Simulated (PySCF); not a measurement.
**CH$_{2}$BrCl: energy and gradient calculation**

CH$_{2}$BrCl, SMILES ClCBr, computed with HF/STO-3G, RHF (PySCF 2.14.0).

The geometry comes from this level: PBE0-D4/def2-TZVP. Figures and captions count atoms from 1; the log counts them from 0 in places.

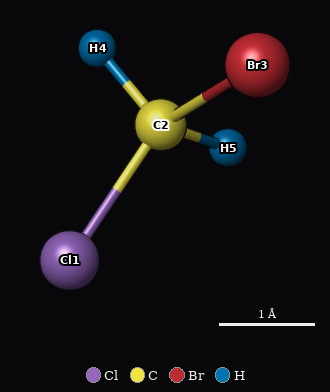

*The structure as given in the input (ball-and-stick view, seen at a tilt; atoms are numbered from 1 in the order of the input).*

Bond lengths as drawn: Br–C 1.93 Å, C–Cl 1.76 Å and C–H 1.08 Å.

Input (job.py)
```python
import pyscf.grad
from pyscf import gto

molecule = gto.M(
    atom='mol.xyz',
    max_memory=1860,
    verbose=4,
    spin=0,
    basis='sto-3g',
)

myscf = molecule.RHF()
myscf.conv_tol = 1e-10
myscf.kernel()
if not myscf.converged:
    myscf = myscf.newton().run(myscf.mo_coeff, myscf.mo_occ)

energy = myscf.e_tot
print('Final energy', energy)
grad = myscf.Gradients().kernel()
dip = myscf.dip_moment()
pop, q = myscf.mulliken_pop()
```

File mol.xyz
```
5
CH2BrCl
Cl    -1.615160     0.158590     0.518920
C      0.000480     0.049280    -0.158560
Br     1.312450    -0.602100     1.097990
H      0.318120     1.039590    -0.466820
H     -0.015900    -0.645360    -0.991530
```

Run on 1 thread of Intel Xeon @ 2.70GHz, 189 GiB of memory available, shared host.

Launched with:
```bash
OMP_NUM_THREADS=1 python job.py
```

Output
```
PySCF version 2.14.0

[INPUT] num. atoms = 5
[INPUT] num. electrons = 60
[INPUT] charge = 0
[INPUT] spin (= nelec alpha-beta = 2S) = 0
[INPUT] symmetry False subgroup None
[INPUT] Mole.unit = angstrom
[INPUT] Symbol           X                Y                Z      unit          X                Y                Z       unit  Magmom
[INPUT]  1 Cl    -1.615160000000   0.158590000000   0.518920000000 AA   -3.052210047353   0.299691666095   0.980616680559 Bohr   0.0
[INPUT]  2 C      0.000480000000   0.049280000000  -0.158560000000 AA    0.000907068540   0.093125703419  -0.299634974311 Bohr   0.0
[INPUT]  3 Br     1.312450000000  -0.602100000000   1.097990000000 AA    2.480171052185  -1.137804099601   2.074900387511 Bohr   0.0
[INPUT]  4 H      0.318120000000   1.039590000000  -0.466820000000 AA    0.601159674747   1.964540381837  -0.882161949469 Bohr   0.0
[INPUT]  5 H     -0.015900000000  -0.645360000000  -0.991530000000 AA   -0.030046645381  -1.219553651749  -1.873720144290 Bohr   0.0

nuclear repulsion = 219.356437113614
number of shells = 18
number of NR pGTOs = 102
number of NR cGTOs = 34
basis = sto-3g
ecp = {}

******** <class 'pyscf.scf.hf.RHF'> ********
method = RHF
initial guess = minao
damping factor = 0
level_shift factor = 0
DIIS = <class 'pyscf.scf.diis.CDIIS'>
diis_start_cycle = 1
diis_space = 8
diis_damp = 0
SCF conv_tol = 1e-10
SCF conv_tol_grad = None
SCF max_cycles = 50
direct_scf = True
direct_scf_tol = 1e-13
Set gradient conv threshold to 1e-05
Initial guess from minao.
init E= -3033.89803366071
  HOMO = -0.461539878141719  LUMO = 0.0065453768910253  gap/eV = 12.73725
cycle= 1 E= -3037.67988861156  delta_E= -3.78  |g|= 0.491  |ddm|= 2.69
  HOMO = -0.281764334138603  LUMO = 0.21460950167389  gap/eV = 13.50702
cycle= 2 E= -3037.788358107  delta_E= -0.108  |g|= 0.218  |ddm|= 1.19
  HOMO = -0.312853796988974  LUMO = 0.309094616866732  gap/eV = 16.92408
cycle= 3 E= -3037.80338630033  delta_E= -0.015  |g|= 0.0318  |ddm|= 0.299
  HOMO = -0.333488402936379  LUMO = 0.307853460905811  gap/eV = 17.45180
cycle= 4 E= -3037.804153486  delta_E= -0.000767  |g|= 0.00318  |ddm|= 0.101
  HOMO = -0.333254642731085  LUMO = 0.305879803960381  gap/eV = 17.39173
cycle= 5 E= -3037.80416305352  delta_E= -9.57e-06  |g|= 0.00068  |ddm|= 0.0117
  HOMO = -0.333289155571903  LUMO = 0.306182208545689  gap/eV = 17.40090
cycle= 6 E= -3037.80416353593  delta_E= -4.82e-07  |g|= 9.49e-05  |ddm|= 0.0031
  HOMO = -0.333294857851921  LUMO = 0.306126144031683  gap/eV = 17.39953
cycle= 7 E= -3037.80416354542  delta_E= -9.49e-09  |g|= 1.64e-05  |ddm|= 0.000424
  HOMO = -0.333297981058951  LUMO = 0.306136268780664  gap/eV = 17.39989
cycle= 8 E= -3037.80416354571  delta_E= -2.86e-10  |g|= 2.7e-06  |ddm|= 7.49e-05
  HOMO = -0.333296944291147  LUMO = 0.306135376252793  gap/eV = 17.39984
cycle= 9 E= -3037.80416354571  delta_E= -2.73e-12  |g|= 3.55e-07  |ddm|= 1.05e-05
  HOMO = -0.333296984478993  LUMO = 0.306135575701235  gap/eV = 17.39985
```

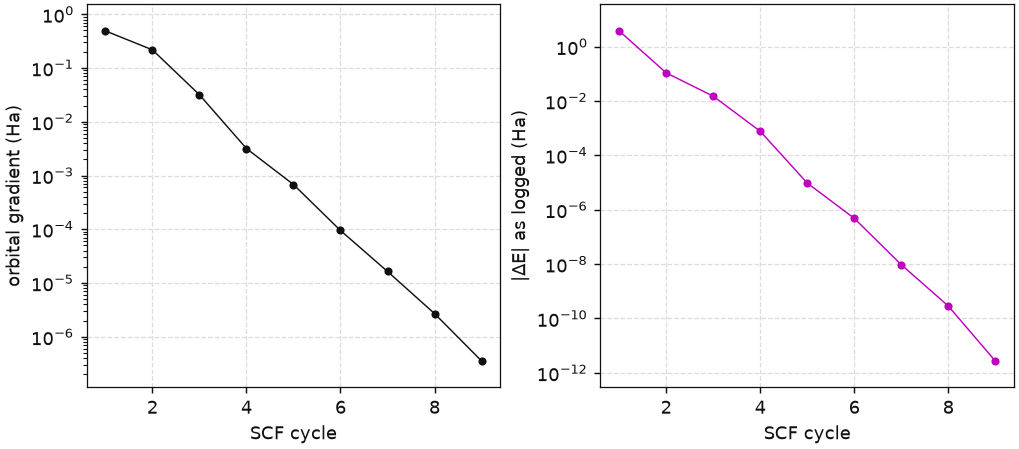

*Convergence of the self-consistent field: orbital gradient and size of the energy change against the SCF cycle.*

The residual falls at every step.

```
Extra cycle  E= -3037.80416354572  delta_E= -5.91e-12  |g|= 1.34e-07  |ddm|= 8.41e-07
converged SCF energy = -3037.80416354572
Final energy -3037.8041635457184

******** <class 'pyscf.grad.rhf.Gradients'> for <class 'pyscf.scf.hf.RHF'> ********
unit = Eh/Bohr
--------------- RHF gradients ---------------
         x                y                z
0 Cl     0.0347059216    -0.0031531502    -0.0119670977
1 C    -0.0426046778     0.0108665421    -0.0077768796
2 Br     0.0045889118    -0.0022720821     0.0043755791
3 H     0.0013633007    -0.0041915381     0.0072261598
4 H     0.0019465437    -0.0012497717     0.0081422385
----------------------------------------------
Dipole moment(X, Y, Z, Debye):  0.99995,  0.31357, -1.64351
 ** Mulliken pop  **
pop of  0 Cl 1s           1.99997
pop of  0 Cl 2s           1.99889
pop of  0 Cl 3s           1.95434
pop of  0 Cl 2px          1.98990
pop of  0 Cl 2py          1.99978
pop of  0 Cl 2pz          1.99810
pop of  0 Cl 3px          1.32470
pop of  0 Cl 3py          1.98615
pop of  0 Cl 3pz          1.87496
pop of  1 C 1s            1.99276
pop of  1 C 2s            1.26473
pop of  1 C 2px           0.81789
pop of  1 C 2py           1.06862
pop of  1 C 2pz           0.98048
pop of  2 Br 1s           2.00000
pop of  2 Br 2s           1.99983
pop of  2 Br 3s           1.99955
pop of  2 Br 4s           1.94591
pop of  2 Br 2px          1.99988
pop of  2 Br 2py          1.99997
pop of  2 Br 2pz          1.99989
pop of  2 Br 3px          1.99312
pop of  2 Br 3py          1.99833
pop of  2 Br 3pz          1.99415
pop of  2 Br 4px          1.54663
pop of  2 Br 4py          1.89090
pop of  2 Br 4pz          1.61850
pop of  2 Br 3dxy         1.99981
pop of  2 Br 3dyz         1.99983
pop of  2 Br 3dz^2        1.99993
pop of  2 Br 3dxz         1.99935
pop of  2 Br 3dx2-y2      1.99987
pop of  3 H 1s            0.88164
pop of  4 H 1s            0.88164
 ** Mulliken atomic charges  **
charge of    0Cl =     -0.12679
charge of    1C =     -0.12448
charge of    2Br =      0.01455
charge of    3H =      0.11836
charge of    4H =      0.11836
```

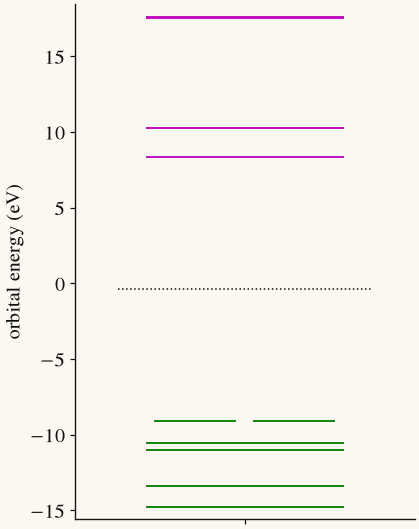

*Orbital energies near the frontier; the dotted line parts filled from empty levels, and levels within 0.02 eV of each other stand side by side.*

Highest filled −9.07 eV, lowest empty 8.33 eV, 17.40 eV apart.

Summary

| quantity | value |
| --- | --- |
| outcome | converged |
| total energy | −3037.804164 hartree |
| basis functions | 34 |
| largest force | 2.296 eV/Å |
| HOMO | −9.07 eV |
| LUMO | 8.33 eV |
| dipole moment | 1.95 D |
| wall time | 1.7 s |
| peak memory | 0.12 GiB |
